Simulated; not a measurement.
```xyz
6
charge 1, multiplicity 1
N    -0.0343   -0.6044   -0.3882
Zn    0.0604    1.0645    0.6837
H     0.8199   -1.1583   -0.3199
H    -0.7977   -1.2130   -0.0918
H    -0.1805   -0.4200   -1.3810
H     0.1322    2.3311    1.4971
```

What structure does this define?

Formula H4NZn(+). SMILES: `[NH3+][ZnH]`. This geometry has C3v symmetry. Coordination: 1 N tetrahedral; 1 Zn linear.

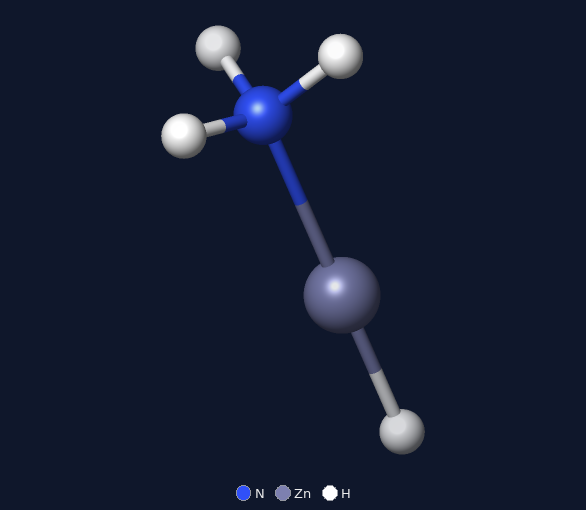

Simulated data, not a measurement (program: the program).

Run time: the r2SCAN-D4/def2-TZVPP run behind this (6 atoms in its input) needed 1.6 s (wall time) on 2 threads of AMD EPYC 9R14. The host was shared with other jobs. The program was a development build.
